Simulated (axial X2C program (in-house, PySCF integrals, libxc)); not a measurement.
**Relativistic diatomic calculation, with input and output: MtC⁻**

System: MtC⁻, single determinant with M_S = 0 and |Λ| = 0.
Method: PBE0, spin-free X2C-1e, Mt dyall-acv3z, C dyall-av3z (cores contracted) (axial X2C program (in-house, PySCF integrals, libxc)).

Input:
```
{"zs": [109, 6], "q": -1, "bas": ["dyall-acv3z", "dyall-av3z"], "levels": ["PBE0", "HF", "M06"], "cc": true, "r0": 1.92, "thr": -2.0, "nmax": 90, "npts": 10, "nst": 2, "ntry": 6}
```

The line is the task of a batch: nuclear charges, charge, bases, the levels to run, a first guess of the distance and further settings. This report covers PBE0 without spin-orbit coupling. The log is that of the reference distance 1.745 Å, started from orbitals converged before.

The run was one of a batch that the task file lists, launched with:
```bash
python <driver script> task.json out
```

Log:
```
spin-free X2C-1e  PBE0
basis functions 288  fitting functions 1289  grid points 5075
iter        total energy     max residual
   1     -43725.319738255     1.98e-05
   2     -43725.319738151     8.42e-05
   3     -43725.319738264     5.98e-06
   4     -43725.319738265     1.31e-06
converged
one-electron -59316.91144665  Coulomb 16076.96257790  exact exchange -167.50611498  xc functional -516.19248859  nuclear repulsion 198.32773406
```

The points of the curve:

| R (Å) | E (hartree) | dipole (D; origin at the first atom, positive when the second is positive) | highest filled (eV) | lowest empty (eV) |
| --- | --- | --- | --- | --- |
| 1.640 | −43725.314164 | −3.88 | 0.13 | 1.92 |
| 1.693 | −43725.320394 | −4.02 | 0.12 | 1.92 |
| 1.745 | −43725.319738 | −4.15 | 0.11 | 1.92 |
| 1.806 | −43725.312382 | −4.26 | 0.10 | 1.91 |
| 1.867 | −43725.299840 | −4.35 | 0.09 | 1.91 |

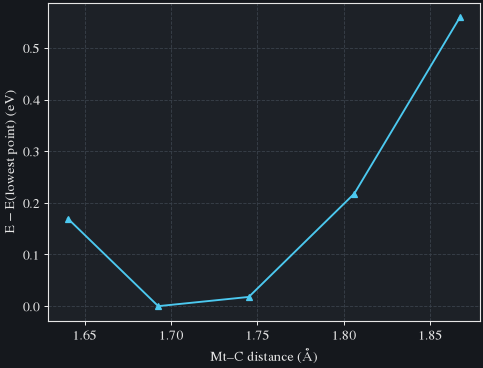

*Energy at 5 bond lengths, for one set of occupations held fixed; the line joins the points.*

A polynomial of degree 3 through 5 points gives rₑ = 1.713 Å, ωₑ = 1206 cm⁻¹ and Bₑ = 0.4997 cm⁻¹. The minimum lies 7.31 eV below Mt + C⁻, each computed as one determinant at the same level.

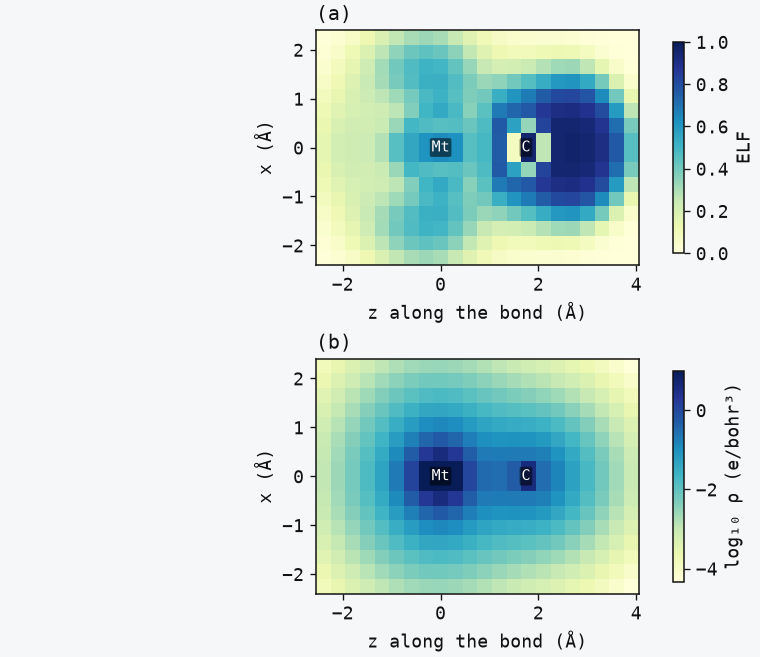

*(a) electron localisation function; (b) electron density on a logarithmic scale, in a plane that holds the axis, at 1.75 Å, on points 0.3 Å apart (one half computed, the other mirrored); the structure near the nuclei is finer than these points.*

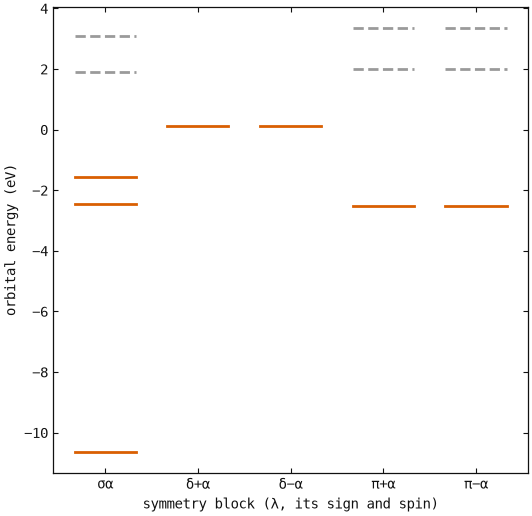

*Orbital energies near the frontier at 1.75 Å, filled (solid) and empty (dashed); a label such as π−α means λ = −1 and α spin, and the β levels equal the α ones.*

The highest filled orbital (δ+α; 95 % Mt d, 2 % C f) lies at 0.11 eV, the lowest empty one (σα; 97 % Mt p, 2 % Mt s) at 1.92 eV. A filled level above zero is held only by the finite basis .

Results in brief:

```
                 quantity                                                                 value
                  outcome                             converged; a filled level lies above zero
           bond length rₑ                                                               1.713 Å
                       ωₑ                                                             1206 cm⁻¹
    energy at the minimum                                                  −43725.32086 hartree
depth below the fragments                                                               7.31 eV
                 hardware  1 thread of Arm Neoverse V2, 24 GiB of memory available, shared host
                wall time                                                                 3.2 s
```

Notes:

The highest filled level (PBE0, up to 0.13 eV) lies above zero. That is common for anions, where the functional's self-interaction leaves the outer electrons unbound; only the finite basis holds them, so such levels depend on it. To bear in mind: 5 of the 10 points asked for were kept.
